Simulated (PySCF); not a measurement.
## Run report: CH8NPSi3, spin–spin coupling calculation

CH8NPSi3, SMILES N#C[SiH2]P([SiH3])[SiH3], computed with PBE0/pcseg-1 indirect spin-spin coupling, non-relativistic, gas phase (PySCF 2.14.0).

The geometry comes from this level: GFN2-xTB. It belongs to a series of runs on one base structure; here: PBE0/pcseg-1; conv 1e-07; aux def2-universal-jkfit. Figures and captions count atoms from 1; the log counts them from 0 in places.

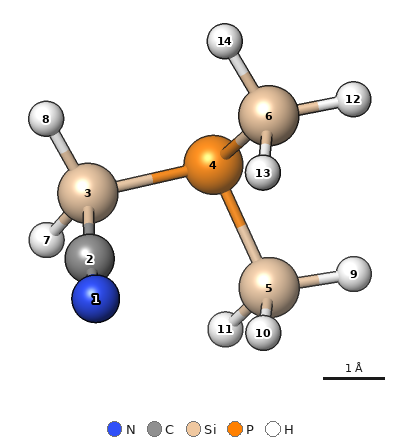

**Figure 1.** The input geometry (ball-and-stick view, seen at a tilt; atoms are numbered from 1 in the order of the input).

Input
```
{"job": {"kind": "j", "xc": "PBE0", "basis": "pcseg-1", "scf": {"conv": 1e-07, "aux": "def2-universal-jkfit"}}, "charge": 0, "multiplicity": 1}
N     -2.503932    -1.140486    -1.394539
C     -1.749865    -1.394964    -0.569725
Si    -0.459558    -1.692398     0.749690
P      0.971312     0.008238     0.830154
Si    -0.388881     1.763721     1.053891
Si     1.634652     0.173435    -1.294551
H     -1.181716    -1.790700     2.017517
H      0.247084    -2.914064     0.366774
H      0.474220     2.941695     1.044788
H     -1.377435     1.838986    -0.021616
H     -1.051872     1.597430     2.345681
H      2.532829     1.323905    -1.344317
H      0.510502     0.354803    -2.212730
H      2.341982    -1.070074    -1.593182
```

The first line tells a small driver script what to run in PySCF; the rest is the geometry in Å.

Machine: 1 CPU thread, shared host.

Launched with:
```bash
OMP_NUM_THREADS=1 python <driver script> task.json out
```

Output
```
final grid: 112880 points
cycle   1  E = -1306.7838146032  dE =  2.321e-01  |g| = 3.398e-01  |ddm| = 3.878e+00
cycle   2  E = -1306.6954958049  dE =  8.832e-02  |g| = 7.119e-01  |ddm| = 9.352e-01
cycle   3  E = -1306.8162317436  dE = -1.207e-01  |g| = 8.155e-02  |ddm| = 5.528e-01
cycle   4  E = -1306.8178862941  dE = -1.655e-03  |g| = 2.368e-02  |ddm| = 1.270e-01
cycle   5  E = -1306.8180442324  dE = -1.579e-04  |g| = 5.848e-03  |ddm| = 4.199e-02
cycle   6  E = -1306.8180578517  dE = -1.362e-05  |g| = 1.097e-03  |ddm| = 1.223e-02
cycle   7  E = -1306.8180582516  dE = -3.999e-07  |g| = 2.094e-04  |ddm| = 1.871e-03
cycle   8  E = -1306.8180582657  dE = -1.409e-08  |g| = 4.947e-05  |ddm| = 3.870e-04
converged SCF energy = -1306.8180582657

Indirect spin-spin couplings (Hz)
  i      j    bonds     total        FC       PSO       DSO        SD
  0 N    1 C    1    -23.311   -19.447     1.933    -0.002    -5.796
  0 N    2 Si   2     -3.579    -4.008     0.143    -0.032     0.318
  0 N    3 P    3      0.938     0.323     0.478     0.027     0.110
  0 N    6 H    3     -1.453    -1.398    -0.191     0.135     0.001
  0 N    7 H    3     -1.455    -1.400    -0.192     0.135     0.001
  0 N    9 H    5     -0.188    -0.172     0.092    -0.087    -0.020
  0 N   12 H    5     -0.188    -0.172     0.092    -0.088    -0.020
  1 C    2 Si   1    -64.132   -64.796     1.612    -0.134    -0.814
  1 C    3 P    2     -0.811    -0.129    -0.288     0.039    -0.433
  1 C    4 Si   3     -1.575    -1.601     0.036    -0.028     0.018
  1 C    5 Si   3     -1.597    -1.623     0.037    -0.028     0.018
  1 C    6 H    2      4.329     4.406    -0.079     0.002         -
  1 C    7 H    2      4.363     4.440    -0.079     0.002         -
  1 C    8 H    4     -0.423    -0.262     0.032    -0.194         -
  1 C    9 H    4      0.452     0.274    -0.145     0.322         -
  1 C   11 H    4     -0.422    -0.260     0.032    -0.194         -
  1 C   12 H    4      0.451     0.274    -0.145     0.323         -
  2 Si   3 P    1     53.144    44.732    15.392    -0.117    -6.863
  2 Si   4 Si   2     -5.153    -5.045    -0.011     0.003    -0.100
  2 Si   5 Si   2     -5.152    -5.044    -0.011     0.003    -0.100
  2 Si   6 H    1   -232.530  -232.636     1.125    -0.294    -0.725
  2 Si   7 H    1   -232.473  -232.579     1.125    -0.294    -0.725
  2 Si   8 H    3    -11.120   -11.279    -0.074     0.247    -0.014
  2 Si   9 H    3     -3.022    -3.074     0.037    -0.030     0.045
  2 Si  10 H    3     -0.677    -0.741     0.048    -0.041     0.057
  2 Si  11 H    3    -11.121   -11.280    -0.074     0.247    -0.014
  2 Si  12 H    3     -3.024    -3.077     0.037    -0.029     0.045
  2 Si  13 H    3     -0.674    -0.738     0.048    -0.041     0.057
  3 P    4 Si   1     27.362    26.061     9.748    -0.103    -8.344
  3 P    5 Si   1     27.370    26.068     9.748    -0.103    -8.343
  3 P    6 H    2     25.113    25.597    -0.284    -0.157    -0.042
  3 P    7 H    2     25.273    25.756    -0.285    -0.157    -0.041
  3 P    8 H    2     27.436    27.516    -0.074    -0.108     0.101
  3 P    9 H    2     -2.725    -2.353    -0.071    -0.207    -0.093
  3 P   10 H    2     19.400    19.573    -0.123    -0.106     0.056
  3 P   11 H    2     27.429    27.509    -0.074    -0.108     0.101
  3 P   12 H    2     -2.717    -2.346    -0.071    -0.207    -0.094
  3 P   13 H    2     19.413    19.585    -0.123    -0.106     0.056
  4 Si   5 Si   2     -4.374    -4.216    -0.065     0.000    -0.094
  4 Si   6 H    3     -0.381    -0.424     0.014    -0.019     0.049
  4 Si   7 H    3     -7.438    -7.616    -0.068     0.257    -0.011
  4 Si   8 H    1   -205.458  -205.602     1.025    -0.226    -0.655
  4 Si   9 H    1   -206.834  -206.905     1.012    -0.250    -0.691
  4 Si  10 H    1   -202.554  -202.695     1.024    -0.232    -0.650
  4 Si  11 H    3     -0.019    -0.077     0.014    -0.002     0.046
  4 Si  12 H    3     -2.896    -2.908     0.015    -0.052     0.049
  4 Si  13 H    3     -8.731    -8.910    -0.062     0.251    -0.010
  5 Si   6 H    3     -7.416    -7.594    -0.068     0.257    -0.011
  5 Si   7 H    3     -0.361    -0.405     0.014    -0.018     0.048
  5 Si   8 H    3     -0.018    -0.076     0.014    -0.002     0.046
  5 Si   9 H    3     -2.896    -2.908     0.015    -0.052     0.049
  5 Si  10 H    3     -8.720    -8.899    -0.062     0.251    -0.010
  5 Si  11 H    1   -205.514  -205.658     1.025    -0.226    -0.655
  5 Si  12 H    1   -206.901  -206.971     1.012    -0.250    -0.691
  5 Si  13 H    1   -202.570  -202.712     1.024    -0.232    -0.650
  6 H    7 H    2     -0.653     0.973     0.590    -2.216         -
  6 H    8 H    4     -1.092    -0.306     0.281    -1.067         -
  6 H    9 H    4     -0.284    -0.131     0.080    -0.233         -
  6 H   10 H    4      0.770     0.031    -0.303     1.042         -
  6 H   11 H    4      2.826     3.746     0.360    -1.281         -
  6 H   12 H    4     -1.163    -0.408     0.315    -1.071         -
  6 H   13 H    4     -1.081    -0.262     0.304    -1.123         -
  7 H    8 H    4      2.828     3.749     0.360    -1.281         -
  7 H    9 H    4     -1.167    -0.409     0.316    -1.073         -
  7 H   10 H    4     -1.078    -0.260     0.304    -1.122         -
  7 H   11 H    4     -1.095    -0.309     0.281    -1.067         -
  7 H   12 H    4     -0.288    -0.131     0.082    -0.239         -
  7 H   13 H    4      0.772     0.036    -0.301     1.038         -
  8 H    9 H    2      1.047     2.478     0.552    -1.983         -
  8 H   10 H    2     -3.798    -2.274     0.596    -2.120         -
  8 H   11 H    4      0.606    -0.000    -0.223     0.829         -
  8 H   12 H    4     -0.266    -0.111     0.071    -0.226         -
  8 H   13 H    4     -1.177    -0.362     0.294    -1.109         -
  9 H   10 H    2      0.362     1.762     0.531    -1.931         -
  9 H   11 H    4     -0.266    -0.111     0.071    -0.226         -
  9 H   12 H    4      1.077     0.159    -0.407     1.325         -
  9 H   13 H    4     -0.985    -0.247     0.266    -1.004         -
 10 H   11 H    4     -1.177    -0.362     0.294    -1.109         -
 10 H   12 H    4     -0.985    -0.247     0.266    -1.004         -
 10 H   13 H    4      3.259     4.167     0.354    -1.261         -
 11 H   12 H    2      1.066     2.498     0.552    -1.984         -
 11 H   13 H    2     -3.786    -2.261     0.596    -2.121         -
 12 H   13 H    2      0.379     1.779     0.531    -1.931         -
```

Key numbers

```tsv
quantity	value
outcome	converged
total energy	−1306.818058 hartree
HOMO	−7.47 eV
LUMO	−0.86 eV
dipole moment	2.40 D
wall time	37 s
peak memory	0.8 GiB
```

Remarks

Settings chosen away from the usual ones: PBE0/pcseg-1; conv 1e-07; aux def2-universal-jkfit.

Hardware: one thread of Arm Neoverse V2. The machine was shared with other jobs.
